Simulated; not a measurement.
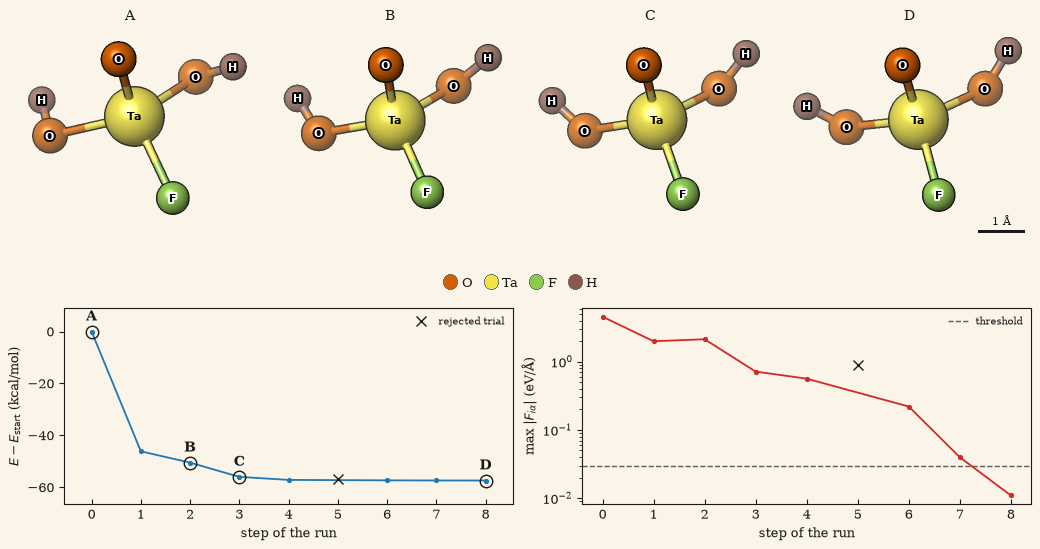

Frames of a relaxation of TaH₂O₃F (coarse preliminary run), marked on the history of the run. The picture is a ball-and-stick view, seen from a free direction.

The start comes from a force field.

These are results of RKS PBE-D4/def2-SVP, not measurements. Set-up: force threshold 0.03 eV/Å; at most 200 steps.

Question: Describe the path.

Answer: After 7 accepted moves (8 points after the start) the energy has fallen by 57.4 kcal/mol. The largest force component goes from 4.6 to 0.011 eV/Å. The line search rejected the trial step at point 5 of the run, counted from 0. The largest move after the best rigid fit is that of an H atom, 0.54 Å. By element the largest moves are H 0.54 Å, O 0.47 Å, F 0.32 Å, Ta 0.14 Å. Near-neighbour distances that change, for instance: O–Ta 2.171 → 1.915 Å, F–Ta 2.095 → 1.904 Å, O–Ta 2.103 → 1.915 Å, O–Ta 1.906 → 1.739 Å. Among the angles between lasting bonds that change: Ta–O–H 100.7° → 130.6°, Ta–O–H 105.9° → 130.6°, O–Ta–F 111.4° → 108.1°. Among other motions, groups turn about O–Ta by about 80°, O–Ta by about 55°. Cost: 11 s on 4 threads of Arm Neoverse V1, on a shared host. From step 0 to 2: O atoms move most (0.29 Å), energy −50.5 kcal/mol. From step 2 to 3: an O atom moves most (0.20 Å), energy −5.49 kcal/mol. From step 3 to 8: an H atom moves most (0.24 Å), energy −1.40 kcal/mol.

```csv
step,"E − E(0), kcal/mol","largest force component, eV/Å",note
0,0.00,4.5588,
1,-46.13,1.9904,
2,-50.48,2.1291,
3,-55.97,0.7154,
4,-57.14,0.5635,
5,-56.96,0.8832,rejected
6,-57.31,0.2201,
7,-57.36,0.0398,
8,-57.37,0.0110,
```
